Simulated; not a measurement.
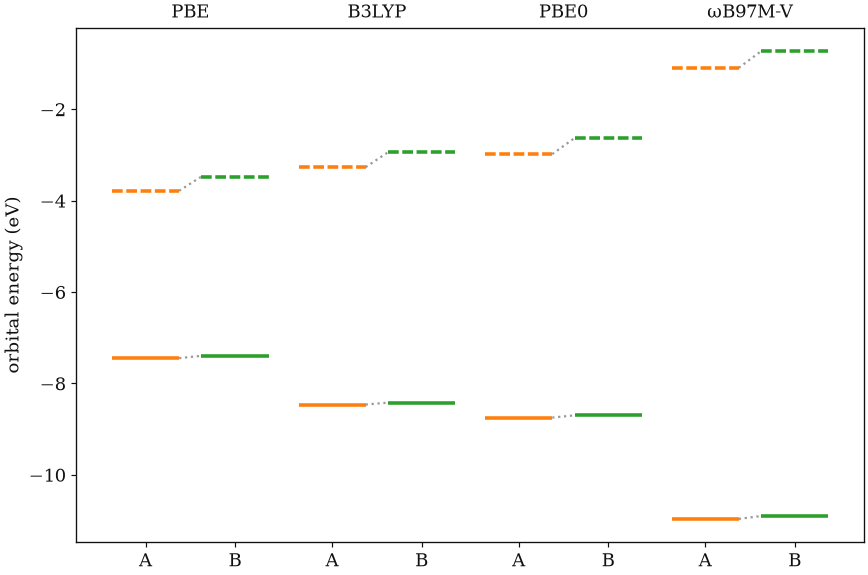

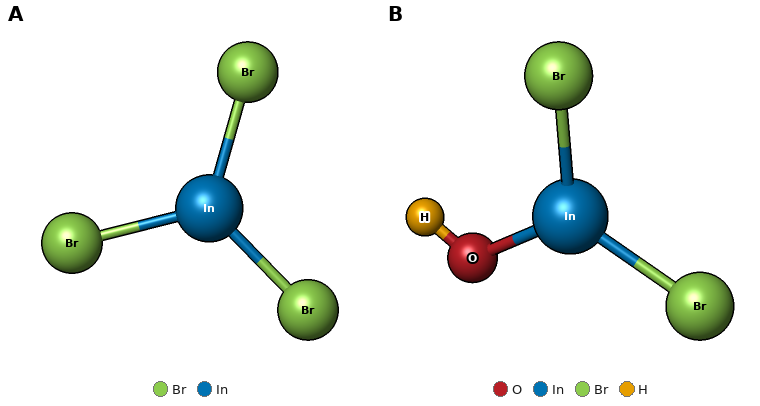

One change: A, InBr₃ (SMILES [Br][In]([Br])[Br]), becomes B, InHOBr₂ (SMILES [OH][In]([Br])[Br]). Br on In is replaced by OH. HOMO (solid) and LUMO (dashed) computed in def2-TZVPP at PBE0-D4/def2-TZVP geometries, both minima by their frequencies, gas phase.

Question: What does the change do to HOMO and LUMO?

Answer: PBE: the HOMO rises by 0.05 eV, the LUMO rises by 0.31 eV, and the separation goes from 3.66 to 3.92 eV. B3LYP: the HOMO rises by 0.04 eV, the LUMO rises by 0.33 eV, and the separation goes from 5.20 to 5.48 eV. PBE0: the HOMO rises by 0.05 eV, the LUMO rises by 0.35 eV, and the separation goes from 5.77 to 6.07 eV. ωB97M-V: the HOMO rises by 0.06 eV, the LUMO rises by 0.36 eV, and the separation goes from 9.87 to 10.18 eV.

Question: Do the functionals agree on the effect?

Answer: They agree on the direction for both levels; the HOMO shift lies between 0.04 and 0.06 eV and the LUMO shift between 0.31 and 0.36 eV, while the separations themselves differ by up to 6.3 eV between functionals.

Known limits of this run: core potentials past krypton; spin-orbit coupling is left out, and with In it can shift these values.
